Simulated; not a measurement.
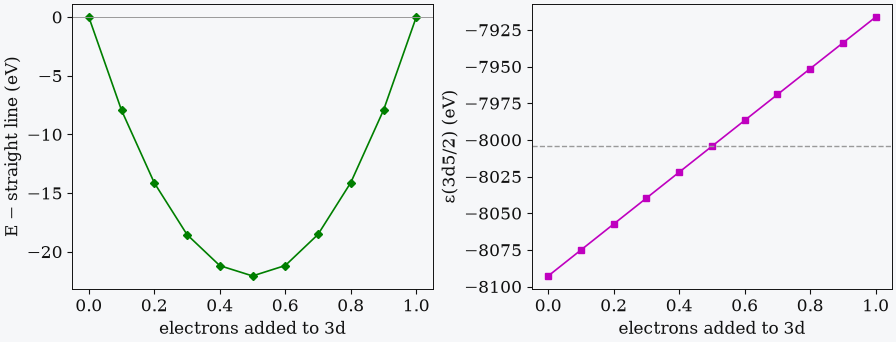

Level of theory: Dirac Kohn-Sham, BLYP, spin-unpolarised, spherical densities, finite nucleus. Computed with the in-house radial solver. The occupation of the 3d shell is varied from Pu⁶⁸⁺ ([Ar] 3d8 (3d3/2: 4, 3d5/2: 4)) to Pu⁶⁷⁺ ([Ar] 3d9 (3d3/2: 4, 3d5/2: 5)), with spherical fractional occupations. The plot shows the total energy less the straight line between the end points, and the eigenvalue of 3d5/2 (the dashed line is minus the energy to take the whole electron out).

### Is the energy convex or concave in the occupation, and by how much?

The curve is convex (below the straight line), with the largest deviation among the points computed, −22.07 eV, at 0.5. The end points differ by 8004 eV, the energy to take the electron out. The eigenvalue, which is the slope of the energy (Janak's theorem), moves from −8093 eV at 0 to −7916 eV at 1; for a straight line it would stay constant, and a parabola would sag by an eighth of this change, scaled to a whole electron, 22.07 eV. Convexity is the mark of the delocalisation error, which puts fractional charges too low; for p, d and f shells the spherical spreading of the fraction adds to it.

Run times: 11 timed runs behind this took 0.09 s of wall time each, on one thread (processor not recorded).
